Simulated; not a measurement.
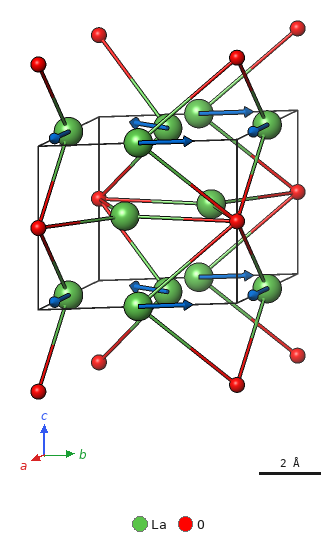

A relaxation of solid La5O (a generated structure, set up in P-62m). The starting structure is drawn; blue arrows show the displacements (the part carried along by the change of the cell is left out), at their true length.

Style: ball-and-stick. Shown: the cell of the calculation, slightly off an axis.

All numbers below come from an electronic-structure code, DFT PBE, scalar-relativistic, plane waves, PAW.

Input
```yaml
crystal:
  lattice:
    - [6.77234675, 0.0, 0.0]
    - [-3.38617338, 5.86502433, 0.0]
    - [0.0, 0.0, 5.5039608]
  atoms:
    - { symbol: La, position: [0.50314742, 0.0, 0.0] }
    - { symbol: La, position: [0.66666667, 0.33333333, 0.5] }
    - { symbol: La, position: [0.49685258, 0.49685258, 0.0] }
    - { symbol: La, position: [0.33333333, 0.66666667, 0.5] }
    - { symbol: La, position: [0.0, 0.50314742, 0.0] }
    - { symbol: O, position: [0.0, 0.0, 0.5] }
basis:
  ecutwfc: 420
kpoints:
  mp_grid: { grid: [6, 6, 8] }
hamiltonian:
  xc: pbe
scf:
  occupations: { method: gaussian, width: 0.1 }
output:
  forces: true
  stress: true
  eigenvalues: true
  write_density: true
  write_potential: true
  elf: true
  volumetric_format: npy
relax:
  adjacent_minimum: "off"
  f_tol: 0.01
  max_steps: 80
  cell: { stress_tol: 0.05 }
```

Launched with:
```bash
dft run input.yaml --threads 1 --pin off --max-ram 2560MiB --backend cpu --events-out ev --progress --plain --runs-dir out
```

Question: What did the optimiser do to the structure, and how much energy did it gain?

Answer: The energy falls by 7.016 eV per cell of the calculation in 20 accepted moves (23 points after the start). Largest force component: 0.059 eV/Å at the start, 0.00032 eV/Å at the end. Pressure: −0.69 GPa at the start and 0.02 GPa at the end. The line search rejected the trial step at point 17 of the run, counted from 0. At 2 points the geometry stayed and the basis and grid were re-selected for the new cell (energy shift of 67.3 meV per cell of the calculation at most each time). The largest moves relative to the cell, 1.90 Å, are those of La1, La3 and La5. La5 goes along +b. O stays in place. The drawn cell changes as follows: a = b 6.772 → 7.797 Å (+15.1 %), c 5.504 → 3.489 Å (−36.6 %); the volume changes by −16.0 %. Near-neighbour distances that change, for instance: La1–La3 5.828 → 3.412 Å, La1–La1 5.504 → 3.489 Å, La1–La3 (another image) 3.386 → 5.133 Å, La1–O6 4.347 → 2.631 Å. The space group stays P-62m (No. 189). The run took 29 min on 1 thread of Intel(R) Xeon(R) Processor @ 2.50GHz (Skylake/Cascade Lake), with other jobs on the host, peak memory 0.59 GiB.

Limits of the set-up: without a dispersion correction the spacing of layers or molecules that only dispersion holds together is unreliable.
